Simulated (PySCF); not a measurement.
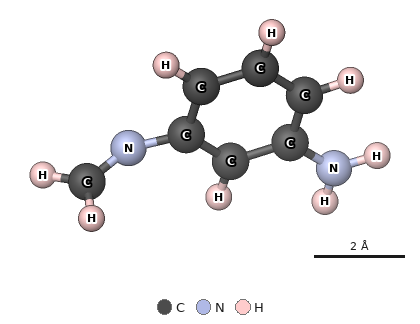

Fig. 1: The structure as given in the input (ball-and-stick view, seen at a tilt). Bond lengths as drawn: C–C 1.38 to 1.43 Å, C–H 1.08 to 1.09 Å, C–N 1.24 to 1.34 Å and H–N 1.01 Å.

## EPR calculation, with input and output: C₇H₈N₂ (charge +1)

- system: C₇H₈N₂, charge +1, multiplicity 2, SMILES C=Nc1cccc([NH2+])c1
- method: UKS B3LYP, pcH-1 on C H N, non-relativistic, mean-field spin-orbit, GIAO (PySCF 2.14.0)

It belongs to a series of runs on one base structure; here: X = H replaced by N=CH2.

Input file
```
{"job": {"kind": "epr", "basis": "pcH-1"}, "charge": 1, "multiplicity": 2}
C      3.137720     0.619902    -0.822281
N      2.007851     0.130973    -0.940200
C      0.844512    -0.122273    -0.348588
C      0.627660    -1.438353     0.165328
C     -0.599867    -1.766826     0.701042
C     -1.629705    -0.843779     0.710457
C     -1.437361     0.465394     0.180074
N     -2.451669     1.344516     0.215413
C     -0.194626     0.805492    -0.352052
H      3.811724     0.600528    -1.672062
H      3.509999     1.072432     0.098619
H      1.432407    -2.155193     0.126804
H     -0.761981    -2.755395     1.100588
H     -2.597284    -1.111162     1.107418
H     -2.343100     2.272985    -0.158540
H     -3.332883     1.102519     0.637965
H     -0.030394     1.790269    -0.759895
```

The first line tells a small driver script what to run in PySCF; the rest is the geometry in Å.

Launch command:
```bash
OMP_NUM_THREADS=1 python <driver script> task.json out
```

Output
```
UKS, coarse grid
  cycle   1  E = -380.76376249  |g| = 2.64e-01
  cycle   2  E = -380.75352203  |g| = 3.00e-01
  cycle   3  E = -380.79337857  |g| = 7.59e-02
  cycle   4  E = -380.79363781  |g| = 7.93e-02
  cycle   5  E = -380.79685977  |g| = 1.34e-02
  cycle   6  E = -380.79696623  |g| = 5.23e-03
  cycle   7  E = -380.79699285  |g| = 3.43e-03
  cycle   8  E = -380.79700385  |g| = 1.33e-03
  cycle   9  E = -380.79700575  |g| = 5.49e-04
UKS, final grid
  cycle   1  E = -380.79699947  |g| = 8.32e-04
  cycle   2  E = -380.79699880  |g| = 1.51e-03
  cycle   3  E = -380.79699982  |g| = 2.61e-04
  cycle   4  E = -380.79699986  |g| = 1.04e-04
  cycle   5  E = -380.79699987  |g| = 9.03e-05
  cycle   6  E = -380.79699988  |g| = 2.07e-05
E = -380.79699988 Eh   <S^2> = 0.7701 (exact 0.7500)
g shifts (ppm)      1          2          3
  rmc          -179       -179       -179
  gc              8         31         23
  oz_so         -51        287       1068
  total        -222        139        911
hyperfine (MHz)  atom isotope    a_iso     a_fc   dipolar eigenvalues
    0   13C      -0.87      -0.87     -5.74      0.19      5.55
    1   14N      25.67      25.67    -11.04     -8.38     19.42
    2   13C     -12.19     -12.19     -5.28     -2.00      7.27
    3   13C      36.65      36.65    -35.15    -34.39     69.54
    4   13C     -31.51     -31.51    -20.54      8.80     11.73
    5   13C      35.57      35.57    -35.82    -34.64     70.46
    6   13C     -14.77     -14.77     -2.96     -0.47      3.43
    7   14N       7.19       7.19     -8.24     -7.87     16.12
    8   13C      -2.57      -2.57     -5.62      2.70      2.92
    9    1H      36.92      36.92     -2.39     -1.94      4.34
   10    1H      56.95      56.95     -1.91     -0.47      2.38
   11    1H     -29.19     -29.19    -15.67     -2.19     17.86
   12    1H       8.09       8.09     -3.57     -0.59      4.16
   13    1H     -28.94     -28.94    -16.26     -1.98     18.24
   14    1H     -13.15     -13.15     -9.81     -2.75     12.55
   15    1H     -12.11     -12.11     -7.05     -3.69     10.74
   16    1H       0.03       0.03     -2.47      0.40      2.06
```

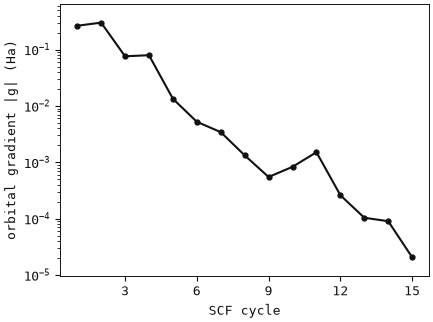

Fig. 2: Convergence of the self-consistent field: orbital gradient |g| against the SCF cycle. All cycles printed in the log are drawn one after another.

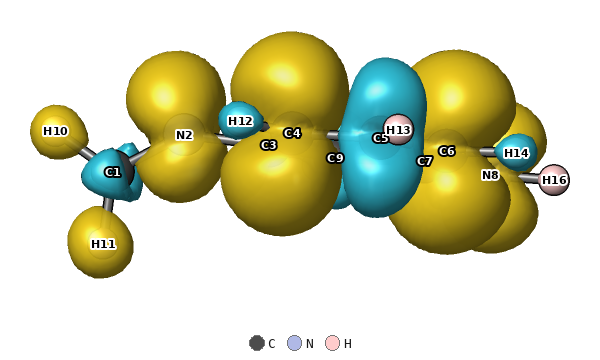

Fig. 3: Isosurfaces of the spin density (α minus β) at +0.01 (yellow) and −0.01 e/Å³ (cyan), seen from the side. The unpaired spin (1 electron) lies mostly on C6 (about 0.3), C4 (about 0.3), N2 (about 0.2) and N8 (about 0.1), in electrons by Hirshfeld's partition.

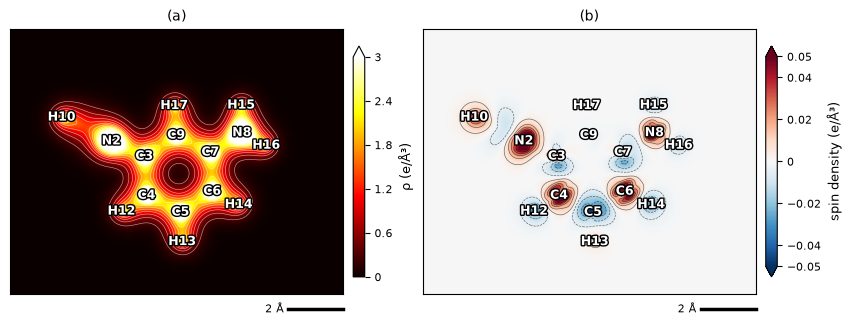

Fig. 4: (a) total electron density; (b) spin density on the plane of atoms C3, C4 and H12. Atoms in the plane: N, C and H. C–C (1.38 Å): ρ at the midpoint is about 2.1 e/Å³. C–C (1.43 Å): ρ at the midpoint is about 2 e/Å³. The unpaired spin (1 electron) lies mostly on C6 (about 0.3), C4 (about 0.3), N2 (about 0.2) and N8 (about 0.1), in electrons by Hirshfeld's partition.

Key numbers

```csv
quantity,value
outcome,converged
total energy,−380.797000 hartree
⟨S²⟩,0.770
isotropic g,2.0026
hardware,"1 CPU thread, shared host"
wall time,3.3 min
peak memory,1.1 GiB
```

Hardware used: one thread of AMD EPYC. The machine was shared with other jobs.
